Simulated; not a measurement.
CH3NaO2

```xyz
7

C    -0.3720    1.6780    1.1346
Na   -1.0730    1.7940   -1.3911
O     0.5468    1.2616   -0.0430
O    -1.5074    2.0780    0.6431
H     1.4035    0.9569    0.2837
H     0.2356    2.4512    1.6659
H    -0.4047    0.7562    1.7657
```

Geometry: PBE0-D3(BJ)/pcseg-1.

Theory: isolated molecule in a Gaussian basis; Kohn-Sham density functional theory, functional PBE0.

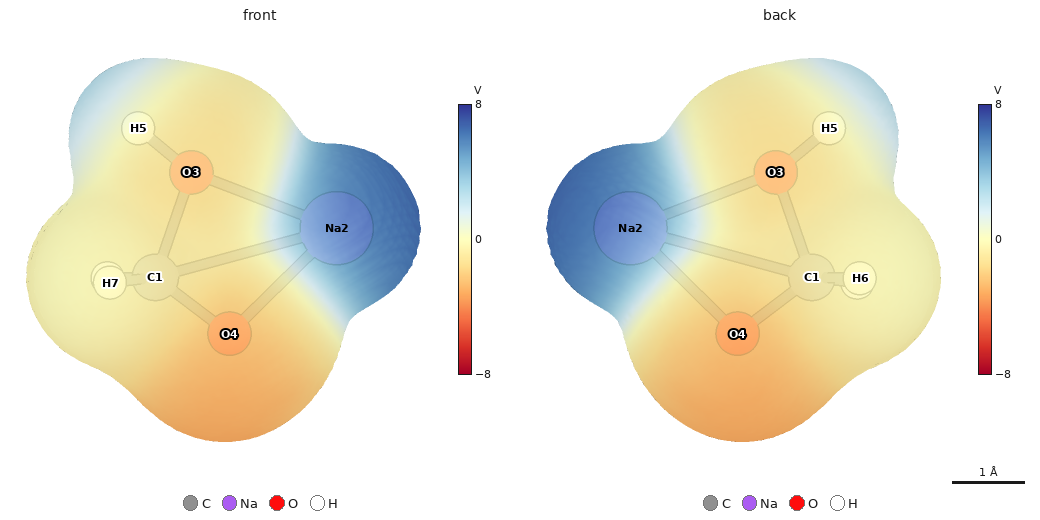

Figure 1. The molecular electrostatic potential painted on the density surface at 0.004 e/bohr³, seen from the front and from behind; red is negative and blue positive.

**Describe the electrostatic potential map.**

The most negative region (about −3.2 V) lies over O4, the most positive (about +6.7 V) over Na2. O4 is a likely acceptor of a hydrogen bond.

**What dipole moment does the calculation give?**

Its dipole moment is 5.83 D.

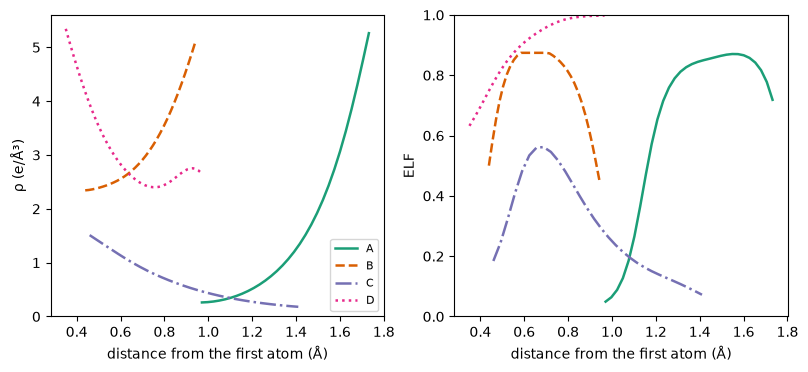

Figure 2. Electron density and ELF along straight lines between neighbouring atoms. The curves leave out the atomic cores.

**Which curve belongs to which contact (C–Na, C–O, Na–O and O–H)? The first atom named is at distance zero.**

Curve A: Na–O (2.10 Å): ρ at the midpoint is about 0.3 e/Å³; the ELF peaks at about 0.85 in the valence shell of O, 0.6 Å from its nucleus, and is about 0.15 at the midpoint; an ionic contact with no shared pair. Curve B: C–O (1.30 Å): ρ at the midpoint is about 2.7 e/Å³; the ELF peaks at about 0.85 between the atoms (a polar covalent bond). Curve C: C–Na (2.62 Å): ρ is about 0.22 e/Å³ halfway; the ELF peaks at about 0.55 in the valence shell of C, 0.7 Å from its nucleus, and is about 0.10 at the midpoint. Curve D: O–H (0.97 Å): ρ at the midpoint is about 3.7 e/Å³; the ELF climbs to about 1 towards the hydrogen, as it does in any bond to H (an ordinary covalent bond to hydrogen).

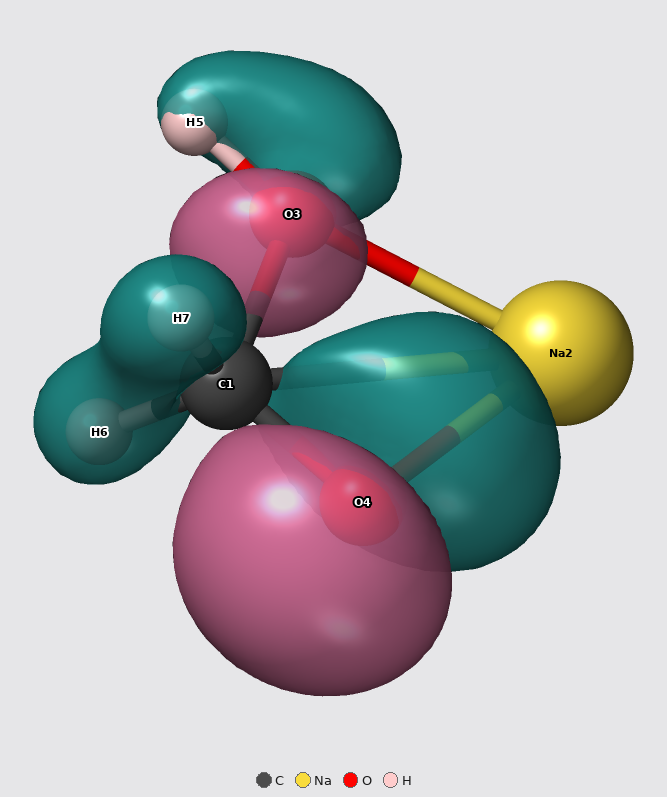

Figure 3. The HOMO−1 at ±0.1 Å⁻³ᐟ² (teal and pink are the two phases), seen at a tilt.

**Describe this orbital and give its energy.**

Its weight (Hirshfeld) is mainly on O4 (about 70 %), O3 (about 15 %) and C1 (about 10 %); largely a lone pair of O4. Its energy is −6.33 eV.

Time and hardware: the run behind this (7 atoms in its input) took 6.9 s of wall time on one thread of Intel Xeon Platinum 8488C (Sapphire Rapids). Launch command: `dft run input.yaml --threads 1 --pin off --max-ram 2610MiB --events-out events.jsonl --progress --plain --runs-dir runs`. The host was shared, so the time is rough. The program was a development build.
